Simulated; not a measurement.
# The substitutional impurity O_N in GaN (F-43m) at charge −1

How does the lattice of GaN (F-43m) respond to O_N at charge −1, and which states lie at the filling edge? The model is a cell of 54 host atoms with 1 N taken out and 1 O put in.

Calculated with an electronic-structure code; plane-wave PAW DFT, r2SCAN; relaxation and single points of a defect supercell at fixed charge in a uniform background.

## (1) Set-up

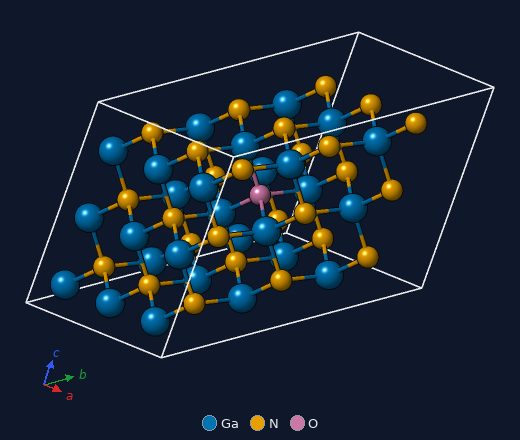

The cell as given, slightly off an axis (gallium blue, nitrogen orange, oxygen pink).

The cell holds 54 atoms: 27 Ga, 26 N and 1 O. Its edges and angles: a = 9.542 Å, b = 9.542 Å, c = 9.542 Å, α = 60.0°, β = 60.0°, γ = 60.0°. It derives from GaN (space group F-43m). Nearest the centre at fractional (0.417, 0.417, 0.417): O28 at 0.00 Å, Ga29 at 1.95 Å, Ga45 at 1.95 Å, Ga33 at 1.95 Å, Ga27 at 1.95 Å, N46 at 3.18 Å, N34 at 3.18 Å, N16 at 3.18 Å. The cell carries charge −1.

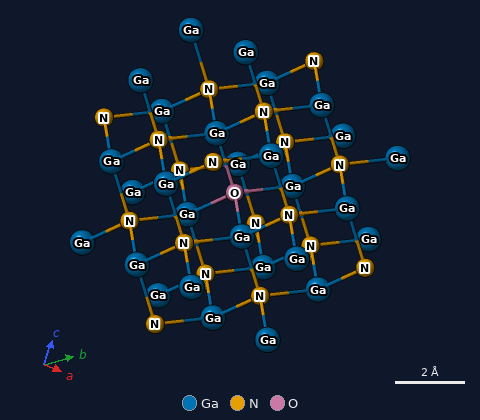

The atoms within 5 Å of the centre.

As a file:

```xyz
54
Lattice="0.0000 6.7473 6.7473 6.7473 0.0000 6.7473 6.7473 6.7473 0.0000" Properties=species:S:1:pos:R:3 pbc="T T T"
Ga    0.0000    0.0000    0.0000
N     1.1245    1.1245    1.1245
Ga    2.2491    2.2491    0.0000
N     3.3736    3.3736    1.1245
Ga    4.4982    4.4982    0.0000
N     5.6227    5.6227    1.1245
Ga    2.2491    0.0000    2.2491
N     3.3736    1.1245    3.3736
Ga    4.4982    2.2491    2.2491
N     5.6227    3.3736    3.3736
Ga    6.7473    4.4982    2.2491
N     7.8718    5.6227    3.3736
Ga    4.4982    0.0000    4.4982
N     5.6227    1.1245    5.6227
Ga    6.7473    2.2491    4.4982
N     7.8718    3.3736    5.6227
Ga    8.9964    4.4982    4.4982
N    10.1209    5.6227    5.6227
Ga    0.0000    2.2491    2.2491
N     1.1245    3.3736    3.3736
Ga    2.2491    4.4982    2.2491
N     3.3736    5.6227    3.3736
Ga    4.4982    6.7473    2.2491
N     5.6227    7.8718    3.3736
Ga    2.2491    2.2491    4.4982
N     3.3736    3.3736    5.6227
Ga    4.4982    4.4982    4.4982
O     5.6227    5.6227    5.6227
Ga    6.7473    6.7473    4.4982
N     7.8718    7.8718    5.6227
Ga    4.4982    2.2491    6.7473
N     5.6227    3.3736    7.8718
Ga    6.7473    4.4982    6.7473
N     7.8718    5.6227    7.8718
Ga    8.9964    6.7473    6.7473
N    10.1209    7.8718    7.8718
Ga    0.0000    4.4982    4.4982
N     1.1245    5.6227    5.6227
Ga    2.2491    6.7473    4.4982
N     3.3736    7.8718    5.6227
Ga    4.4982    8.9964    4.4982
N     5.6227   10.1209    5.6227
Ga    2.2491    4.4982    6.7473
N     3.3736    5.6227    7.8718
Ga    4.4982    6.7473    6.7473
N     5.6227    7.8718    7.8718
Ga    6.7473    8.9964    6.7473
N     7.8718   10.1209    7.8718
Ga    4.4982    4.4982    8.9964
N     5.6227    5.6227   10.1209
Ga    6.7473    6.7473    8.9964
N     7.8718    7.8718   10.1209
Ga    8.9964    8.9964    8.9964
N    10.1209   10.1209   10.1209
```

Screening for the image-charge correction: ε∞ = 6.00, ε0 = 10.56, computed on the host (DFPT, PBEsol, on the r2SCAN cell), and a cell off the functional's own equilibrium shifts the ionic part.

The cell's shortest repeat is 9.5 Å.

The total moment is held at 2 μB.

## (2) Relaxation, r2SCAN

Random displacements of about 0.05 Å break the site symmetry at the start, so that the relaxation can reach a distorted minimum if there is one. Forces are taken on a 2×2×2 shifted mesh. The cell holds 1 electron more than the neutral one, with a uniform background that keeps it neutral on the whole. The moment is locked at 2 μB to get this spin state; other moments, where tried, are runs of their own.

The input, qm1_M2.relax/input.yaml:

```yaml
crystal:
  lattice:
    - [0.0, 2.24909694, 2.24909694]
    - [2.24909694, 0.0, 2.24909694]
    - [2.24909694, 2.24909694, 0.0]
  atoms:
    - { symbol: Ga, position: [0.0, 0.0, 0.0] }
    - { symbol: "N", position: [0.25, 0.25, 0.25] }
  supercell: [3, 3, 3]
  defects: [{ substitution: { at: 27, symbol: O } }]
total_charge: -1
basis:
  ecutwfc: 500
  xc_grid: 2
hamiltonian:
  xc: r2scan
  pseudopotentials: { kind: paw, paw: { folder: soft_1 } }
kpoints:
  mp_grid: { grid: [2, 2, 2], shift: [0.5, 0.5, 0.5] }
magnetization:
  spin_polarized: true
  initial_magnetization: 2
  spin_locking: { lock_magnetization: hard }
scf:
  occupations: { method: fixed }
  max_iter: 80
output:
  forces: true
  charged_corrections: { epsilon: 6.0, static_epsilon: 10.56 }
relax:
  f_tol: 0.02
  max_steps: 80
  random_displacement: { amplitude: 0.05, seed: 315 }
checkpoint:
  write: "../qm1_M2.relax.run"
  compress: false
  write_wavefunctions: true
  write_every: 100000
```

Command:

```sh
> dft run input.yaml --threads 4 --pin off --max-ram 15073MiB --backend cpu --events-out ev --progress --plain --runs-dir out
```

Numbers of over 12 decimals in the logs are rounded to 6 here.

The program printed:

```text
[... repeated set-up lines and file paths are left out, and long positions are rounded to six places ...]
Warning: This run holds its total moment fixed (magnetization.spin_locking.lock_magnetization: hard) and mixes its density by anderson or broyden (scf.mixing.algorithm, typed or taken by auto). [...]
Engine: dft, x86_64-unknown-linux-gnu
Pseudopotentials: kind: paw
Pseudopotential: Ga, paw, valence charge 13, recommended cutoff 500 eV (meta_gga), soft_1/Ga.paw
Pseudopotential: N, paw, valence charge 5, recommended cutoff 500 eV (meta_gga), soft_1/N.paw
Pseudopotential: O, paw, valence charge 6, recommended cutoff 500 eV (meta_gga), soft_1/O.paw
Functional definition: r2SCAN
  parameter k0 = 0.174
  parameter k1 = 0.065
  parameter a1 = 4.9479
  exchange = r2scan_x(k0 = k0, k1 = k1, a1 = a1)
  correlation = r2scan_c
Crystal: 54 atoms, lattice volume = 614.353 Å³
Basis set: ecut = 500 eV, 15593 PW (Γ), exchange–correlation on 144×144×144 points (8 copies of the dense FFT grid, shifted against one another)
Bands: 299, of which v1, the nominal top of the filled ones, is band 244 counted from 1 (243 counted from 0)
Symmetry: 1 space group operations
k-points: 4 of 8 (time reversal used)
Non-local potential: Ga, projectors of the file, l = 0: 2, l = 1: 2, l = 2: 3, l = 3: 1
Non-local potential: N, projectors of the file, l = 0: 2, l = 1: 2, l = 2: 1
Non-local potential: O, projectors of the file, l = 0: 2, l = 1: 2, l = 2: 1
PAW form: soft (Blöchl's): semilocal exchange-correlation on the pseudo side does not see the compensation charge
PAW frozen core: Ga, regenerated for the run's functional (the file was generated under x = pbe(κ = 0.804, μ = 0.219515), c = pbe(β = 0.066725))
PAW frozen core: N, regenerated for the run's functional (the file was generated under x = pbe(κ = 0.804, μ = 0.219515), c = pbe(β = 0.066725))
PAW frozen core: O, regenerated for the run's functional (the file was generated under x = pbe(κ = 0.804, μ = 0.219515), c = pbe(β = 0.066725))
PAW one-centre angular grid: Ga, 590 points (default); XC on 160 Gauss nodes
PAW one-centre angular grid: N, 302 points (default); XC on 160 Gauss nodes
PAW one-centre angular grid: O, 302 points (default); XC on 160 Gauss nodes
Initial density: superposition of atomic densities (chi_scale 0.1, normalization cell, long waves kept (reshape's long-wave potential 0.18 eV rms))
Starting moments: Σ|m| = 2 μB on 54 of 54 sites
Initial wavefunctions: pseudopotential atomic-orbital guess
Functional: x = r2scan, c = r2scan; τ floored in thin density (d = 2e-4 eV/Å³)
SCF iter   1: F=—  HF=-112942.384692 eV  |F-HF|=—  |Δ(HF+E_count)|=         —  Δρ=5.85e-2 (↑5.44e-2 ↓5.85e-2)  dr2=7.41e1  dr2_τ=2.00e0  dr2_m=1.01e-1  M=2.000 μB ∫|m|=2.074 μB  β_m=1.20  ethr=3.10e-3  ⟨swp⟩=4.4  Hψ=6371  notcnv=0  defer=396
preconditioner: auto → Resta (q_TF=auto, 2.626 Å⁻¹)  ε∞=4.5  [insulator: Δε(μ)=0.201 eV  Ē_g=17.781 eV  n_scr=168 (ndim 8)  ℏωp=33.1 eV  f_vac=0.000  ε∞_Penn≈4.5]
spin=Collinear: Resta preconditioning applied to the charge; magnetization (m = ρ↑ − ρ↓) channel mixes plain (no charge-response kernel on spin).
SCF iter   2: F=—  HF=-112930.648278 eV  |F-HF|=—  |Δ(HF+E_count)|=    1.17e1  Δρ=3.54e-2 (↑3.54e-2 ↓3.45e-2)  dr2=2.44e1  dr2_τ=1.13e-1  dr2_m=6.50e-3  M=2.000 μB ∫|m|=2.125 μB  β_m=1.20  ethr=3.10e-3  ⟨swp⟩=2.0  Hψ=3921  notcnv=0  defer=410  κ⁻¹=1.0e0(r=1)
SCF iter   3: F=—  HF=-112928.822185 eV  |F-HF|=—  |Δ(HF+E_count)|=    1.83e0  Δρ=1.77e-2 (↑1.71e-2 ↓1.77e-2)  dr2=4.06e0  dr2_τ=2.39e-2  dr2_m=4.08e-3  M=2.000 μB ∫|m|=2.098 μB  β_m=1.20  ethr=3.10e-3  ⟨swp⟩=3.0  Hψ=3960  notcnv=0  defer=413  κ⁻¹=7.4e-2(r=2)
SCF iter   4: F=—  HF=-112928.892079 eV  |F-HF|=—  |Δ(HF+E_count)|=   6.99e-2  Δρ=1.00e-2 (↑1.00e-2 ↓9.59e-3)  dr2=1.26e0  dr2_τ=1.16e-2  dr2_m=9.28e-4  M=2.000 μB ∫|m|=2.073 μB  β_m=1.20  ethr=8.33e-4  ⟨swp⟩=2.0  Hψ=3613  notcnv=0  defer=423  κ⁻¹=1.1e-2(r=3)
SCF iter   5: F=—  HF=-112928.829071 eV  |F-HF|=—  |Δ(HF+E_count)|=   6.30e-2  Δρ=2.32e-3 (↑2.32e-3 ↓2.23e-3)  dr2=8.41e-2  dr2_τ=8.38e-4  dr2_m=1.68e-3  M=2.000 μB ∫|m|=2.073 μB  β_m=1.20  ethr=2.57e-4  ⟨swp⟩=2.1  Hψ=3962  notcnv=0  defer=424  κ⁻¹=8.5e-4(r=4)
SCF iter   6: F=—  HF=-112928.853179 eV  |F-HF|=—  |Δ(HF+E_count)|=   2.41e-2  Δρ=1.66e-3 (↑1.34e-3 ↓1.66e-3)  dr2=2.77e-2  dr2_τ=1.86e-4  dr2_m=3.67e-4  M=2.000 μB ∫|m|=2.089 μB  β_m=1.20  ethr=1.72e-5  ⟨swp⟩=2.5  Hψ=3968  notcnv=0  defer=424  κ⁻¹=4.4e-4(r=5)
SCF iter   7: F=—  HF=-112928.868497 eV  |F-HF|=—  |Δ(HF+E_count)|=   1.53e-2  Δρ=1.05e-3 (↑1.05e-3 ↓9.93e-4)  dr2=1.23e-2  dr2_τ=7.24e-5  dr2_m=2.21e-5  M=2.000 μB ∫|m|=2.090 μB  β_m=1.20  ethr=5.67e-6  ⟨swp⟩=2.0  Hψ=3960  notcnv=0  defer=424  κ⁻¹=6.5e-5(r=6)
SCF iter   8: F=—  HF=-112928.876472 eV  |F-HF|=—  |Δ(HF+E_count)|=   7.97e-3  Δρ=1.91e-4 (↑1.91e-4 ↓1.86e-4)  dr2=5.43e-4  dr2_τ=4.96e-6  dr2_m=1.41e-5  M=2.000 μB ∫|m|=2.087 μB  β_m=1.20  ethr=2.51e-6  ⟨swp⟩=2.1  Hψ=3962  notcnv=0  defer=424  κ⁻¹=6.0e-6(r=7)
SCF iter   9: F=—  HF=-112928.876486 eV  |F-HF|=—  |Δ(HF+E_count)|=   1.45e-5  Δρ=1.17e-4 (↑1.15e-4 ↓1.17e-4)  dr2=1.99e-4  dr2_τ=1.26e-6  dr2_m=3.97e-7  M=2.000 μB ∫|m|=2.088 μB  β_m=1.20  ethr=1.11e-7  ⟨swp⟩=2.0  Hψ=4290  notcnv=0  defer=414  κ⁻¹=2.5e-6(r=8)
SCF iter  10: F=—  HF=-112928.876673 eV  |F-HF|=—  |Δ(HF+E_count)|=   1.86e-4  Δρ=4.35e-5 (↑4.35e-5 ↓3.88e-5)  dr2=1.71e-5  dr2_τ=2.31e-7  dr2_m=7.03e-7  M=2.000 μB ∫|m|=2.089 μB  β_m=1.20  ethr=4.08e-8  ⟨swp⟩=2.0  Hψ=3944  notcnv=0  defer=416  κ⁻¹=1.1e-6(r=8)
SCF iter  11: F=—  HF=-112928.876722 eV  |F-HF|=—  |Δ(HF+E_count)|=   4.97e-5  Δρ=2.59e-5 (↑2.49e-5 ↓2.59e-5)  dr2=5.65e-6  dr2_τ=5.68e-8  dr2_m=2.47e-8  M=2.000 μB ∫|m|=2.088 μB  β_m=1.20  ethr=2.05e-9  ⟨swp⟩=3.4  Hψ=6331  notcnv=0  κ⁻¹=1.1e-6(r=8)
SCF iter  12: F=-112928.876740 eV  HF=-112928.876735 eV  |F-HF|=4.96e-6  |Δ(HF+E_count)|=   1.32e-5  Δρ=1.59e-5 (↑1.59e-5 ↓1.57e-5)  dr2=2.43e-6  dr2_τ=2.25e-8  dr2_m=1.47e-8  M=2.000 μB ∫|m|=2.088 μB  ethr=1.16e-9  ⟨swp⟩=3.0  Hψ=5973  notcnv=0
SCF 1 converged in 12 iterations: F = -112928.876740 eV  dr2 = 2.43e-6
  greatest PAW one-centre occupation: 0.995 electrons in one spin orbital (limit 2), on the Ga atom at site 44 (counted from 0), in its partial waves of l = 2
relax step   1: F+E_penalty+E_count = -112928.87674045 eV  Δ(F+E_penalty+E_count) = +0.000e0 eV  max|allowed force component| = 1.579e0 eV/Å  Δτ_max = 0.0000 Å  (12 SCF iters, dr2 threshold 1.00e-5 eV, accepted)
[... the SCF cycles and remarks between the steps are left out from here to the last step ...]
[...]
SCF iter   3: F=—  HF=-112930.292807 eV  |F-HF|=—  |Δ(HF+E_count)|=   1.36e-4  Δρ=2.20e-4 (↑2.04e-4 ↓2.20e-4)  dr2=4.19e-4  dr2_τ=2.83e-6  dr2_m=1.09e-6  M=2.000 μB ∫|m|=2.073 μB  β_m=1.20  ethr=3.04e-7  ⟨swp⟩=2.0  Hψ=3796  notcnv=0  defer=400  κ⁻¹=7.3e-2(r=2)
SCF iter   4: F=—  HF=-112930.292845 eV  |F-HF|=—  |Δ(HF+E_count)|=   3.78e-5  Δρ=4.02e-5 (↑4.02e-5 ↓3.78e-5)  dr2=2.63e-5  dr2_τ=1.93e-7  dr2_m=3.28e-7  M=2.000 μB ∫|m|=2.073 μB  β_m=1.20  ethr=8.58e-8  ⟨swp⟩=2.0  Hψ=3903  notcnv=0  defer=400  κ⁻¹=2.8e-3(r=3)
SCF iter   5: F=—  HF=-112930.292824 eV  |F-HF|=—  |Δ(HF+E_count)|=   2.16e-5  Δρ=2.55e-5 (↑2.55e-5 ↓2.48e-5)  dr2=1.28e-5  dr2_τ=6.93e-8  dr2_m=7.99e-8  M=2.000 μB ∫|m|=2.073 μB  β_m=1.20  ethr=5.38e-9  ⟨swp⟩=2.0  Hψ=3754  notcnv=0  defer=400  κ⁻¹=8.5e-4(r=4)
SCF iter   6: F=—  HF=-112930.292833 eV  |F-HF|=—  |Δ(HF+E_count)|=   9.78e-6  Δρ=1.32e-5 (↑1.19e-5 ↓1.32e-5)  dr2=3.49e-6  dr2_τ=1.81e-8  dr2_m=3.06e-8  M=2.000 μB ∫|m|=2.073 μB  β_m=1.20  ethr=2.63e-9  ⟨swp⟩=2.0  Hψ=3936  notcnv=0  defer=400  κ⁻¹=1.7e-4(r=5)
SCF iter   7: F=—  HF=-112930.292834 eV  |F-HF|=—  |Δ(HF+E_count)|=   4.52e-7  Δρ=4.83e-6 (↑4.83e-6 ↓4.59e-6)  dr2=3.91e-7  dr2_τ=2.29e-9  dr2_m=7.01e-9  M=2.000 μB ∫|m|=2.073 μB  β_m=1.20  ethr=7.14e-10  ⟨swp⟩=2.0  Hψ=3944  notcnv=0  defer=400  κ⁻¹=5.2e-5(r=6)
SCF iter   8: F=—  HF=-112930.292834 eV  |F-HF|=—  |Δ(HF+E_count)|=   2.21e-8  Δρ=2.76e-6 (↑2.53e-6 ↓2.76e-6)  dr2=9.43e-8  dr2_τ=6.46e-10  dr2_m=5.26e-10  M=2.000 μB ∫|m|=2.073 μB  β_m=1.20  ethr=2.05e-11  ⟨swp⟩=3.0  Hψ=6328  notcnv=0  κ⁻¹=9.5e-6(r=7)
SCF iter   9: F=-112930.292834 eV  HF=-112930.292834 eV  |F-HF|=5.35e-8  |Δ(HF+E_count)|=   2.53e-7  Δρ=1.09e-6 (↑1.09e-6 ↓1.07e-6)  dr2=1.77e-8  dr2_τ=1.37e-10  dr2_m=2.92e-10  M=2.000 μB ∫|m|=2.073 μB  ethr=1.93e-11  ⟨swp⟩=3.1  Hψ=6329  notcnv=0
SCF 5 converged in 9 iterations: F = -112930.292834 eV  dr2 = 1.77e-8
relax step   5: F+E_penalty+E_count = -112930.29283408 eV  Δ(F+E_penalty+E_count) = -6.280e-4 eV  max|allowed force component| = 7.863e-3 eV/Å  Δτ_max = 0.0047 Å  (9 SCF iters, accepted)
NSCF: frozen V_eff on 4 k-points
the band table was solved once a step of the walk had ended and its energy, with any forces and stress, was formed, with the checks that follow a solve (9312 applications of the Hamiltonian). They found nothing against the state; [...]
iter 1 solved again at ethr=3.63e-12 eV; its pass at ethr=3.10e-3 eV (dr2=1.77e-8 eV) is discarded
SCF iter   1: F=—  HF=-112930.292834 eV  |F-HF|=—  |Δ(HF+E_count)|=         —  Δρ=1.09e-6 (↑1.09e-6 ↓1.07e-6)  dr2=1.77e-8  dr2_τ=1.37e-10  dr2_m=2.90e-10  M=2.000 μB ∫|m|=2.073 μB  β_m=1.20  ethr=3.63e-12  ⟨swp⟩=2.0  Hψ=8565  notcnv=0
SCF iter   2: F=-112930.292834 eV  HF=-112930.292834 eV  |F-HF|=2.86e-8  |Δ(HF+E_count)|=   2.91e-8  Δρ=8.43e-7 (↑8.43e-7 ↓8.17e-7)  dr2=1.16e-8  dr2_τ=6.85e-11  dr2_m=1.18e-11  M=2.000 μB ∫|m|=2.073 μB  ethr=3.63e-12  ⟨swp⟩=2.8  Hψ=5355  notcnv=0
SCF 6 converged in 2 iterations: F = -112930.292834 eV  dr2 = 1.16e-8
NSCF: frozen V_eff on 4 k-points
the band table was solved once a step of the walk had ended and its energy, with any forces and stress, was formed, with the checks that follow a solve (7169 applications of the Hamiltonian). They found nothing against the state; [...]
SCF converged after 2 iterations
Stability not checked: this state was not tested for a lower state beside it, because the mixer in use, unlike msr1, does not test its closes by its own steps (another_mixer; see scf.mixing.algorithm and scf.lower_state_search)
Magnetization: 2.0000 μB (245.0000 up, 243.0000 down)
Absolute magnetization: 2.0348 μB (∫|ρ↑−ρ↓|, with the PAW one-centre terms)
Spin contamination: 0.0012 ħ² per cell (⟨S²⟩ above its minimum at these occupations)
Per-site moments (μB) at R_I (Å): [(0.00405185, 0.803096), (0.021130, 0.802810), (0.00701154, 0.802872), [... 51 left out ...]
Free energy (F): -112930.292834 eV
Harris-Foulkes:  -112930.292834 eV  (|F-HF|=2.86e-8)
Internal energy: -112930.292834 eV  (E = F + TS)
E sigma→0 (E₀):  -112930.292834 eV
Fermi energy:    12.759043 (↑ 13.391332, ↓ 9.336422) eV
--- Per-component energies (eV) ---
  E_band       = -416.614030
  E_kinetic    = 6554.659498
  E_local      = -38261.069432  (includes V_loc(G=0)·N_el)
  E_nonlocal   = -1413.872476
  E_hartree    = 24268.591117
  E_xc         = -3152.798460
  E_vxc        = -3818.286529  (∫ρ·V_xc dr)
  E_paw        = -57850.073069  (= ΣΔE_a)
  E_vpaw       = -12224.526815  (= ΣTr[D̂ρ^β])
  E_aug_tail   = 0.000696  (compensation charges beyond the density's cutoff)
  E_vtau       = 209.299022  (kinetic-family band-sum trace: ∫τ·v_τ [+ j·A + Jᵃ·Aᵃ] dr)
  E_ewald      = -43057.297318
  E_core_change = -18.433390  (= ΣΔE_core)
  E_smearing   = -0.000000  (= −TS)
  E_closure    = 0.000000  (closes the sum)
  E_deformation_potential = -18.069156  (in the stress; not in F)
  Σ components = -112930.292834   (vs F -112930.292834, Δ=0.00e0)
--- Forces (eV/Å), atoms counted from 1 ---
  atom   1  Ga    -0.00030517    -0.00080935     0.00330656
  atom   2  N      0.00062577     0.00355183     0.00081526
  [... 9 atoms left out ...]
  atom  12  N      0.00165949    -0.00096701     0.00143785
  [... 3 atoms left out ...]
  atom  16  N      0.00123790     0.00067398    -0.00132781
  [... 10 atoms left out ...]
  atom  27  Ga     0.00479011     0.00460897     0.00693147
  atom  28  O      0.00267494     0.00609674     0.00417843
  atom  29  Ga    -0.00566237    -0.00531634     0.00437327
  atom  30  N      0.00093018     0.00059318    -0.00007689
  [... 2 atoms left out ...]
  atom  33  Ga    -0.00614072     0.00416000    -0.00571005
  atom  34  N     -0.00130166    -0.00057043     0.00092974
  [... 10 atoms left out ...]
  atom  45  Ga     0.00428212    -0.00770702    -0.00599132
  atom  46  N     -0.00031675    -0.00153368     0.00075472
  [... 8 atoms left out ...]
  max |Σ_I F_I| component: 7.52e-3 eV/Å
--- Charged-cell corrections in eV (Makov–Payne, q = -1.000 e, ε = 10.560) ---
  F (periodic)     = -112930.292834  (uncorrected; the corrections below are reported, never added to it)
  E_corr1          = +0.231646  (monopole, q²α_M/2εL)
  F Makov-Payne    = -112930.061188  (F + E_corr1; no measured alignment; for a localised charge, not one spread in a band: unchecked)
  no potential alignment in this run, which stands beside a crystal: run the host's input off dft write-host-input, and read the two finished runs by dft place-levels (neither reads a slab, a wire or a sheet, whose cell leaves a vacuum)
--- Band table (eV; the first three rows and the last of 8) ---
  k-point 0 ↑: bands = ["-10.6994", "-7.2681", "-6.8147", "-6.6406", [... 291 left out ...] "18.8885", "19.9798", "19.9802", "20.0326"]
  k-point 1 ↑: bands = ["-10.6992", "-7.0905", "-6.9362", "-6.7872", [... 291 left out ...] "19.0596", "19.2323", "19.5627", "19.5899"]
  [... further k-points left out ...]
--- Relaxed structure (5 steps of the walk, 4 accepted, 0 SCFs on fresh bases) ---
  F+E_penalty+E_count = -112930.29283408 eV   max|allowed force component| = 7.863e-3 eV/Å
  atoms:
    - { symbol: Ga, position: [-0.000169, 3.937383309800404e-6, -0.000840] }
    - { symbol: N, position: [0.083093, 0.083335, 0.082455] }
    [... 9 atoms left out ...]
    - { symbol: N, position: [0.082758, 0.416932, 0.749060] }
    [... 3 atoms left out ...]
    - { symbol: N, position: [0.082759, 0.749962, 0.416074] }
    [... 10 atoms left out ...]
    - { symbol: Ga, position: [0.330126, 0.330316, 0.329434] }
    - { symbol: O, position: [0.416128, 0.416419, 0.415476] }
    - { symbol: Ga, position: [0.330330, 0.330529, 0.674056] }
    - { symbol: N, position: [0.416663, 0.416871, 0.749265] }
    [... 2 atoms left out ...]
    - { symbol: Ga, position: [0.330328, 0.674971, 0.329658] }
    - { symbol: N, position: [0.416677, 0.750182, 0.415981] }
    [... 10 atoms left out ...]
    - { symbol: Ga, position: [0.674755, 0.330544, 0.329650] }
    - { symbol: N, position: [0.749994, 0.416847, 0.415996] }
    [... 8 atoms left out ...]
```

Elapsed: 9.9 min, on 4 threads of Intel Xeon Platinum 8375C at 2.90GHz (Ice Lake), shared host; peak memory 6.2 GiB; 37 min of CPU time.

[end of part 1 of 2]

[Logs are printed without paths, hosts, clocks, repeated set-up lines and the standing remarks that a program may print on its own settings, such as how far it seeks lower states.]

[Hosts, paths, dates, database ids (printed as entryN), source tags and the programs' standing remarks are cut or masked in the printed files.]

[A defect's name tells the site on which it was built; relaxed atoms can leave that site.]

[For some hosts the program warned that the k-mesh of the response run may be too coarse for force constants and the static dielectric constant; such warnings are not shown here.]
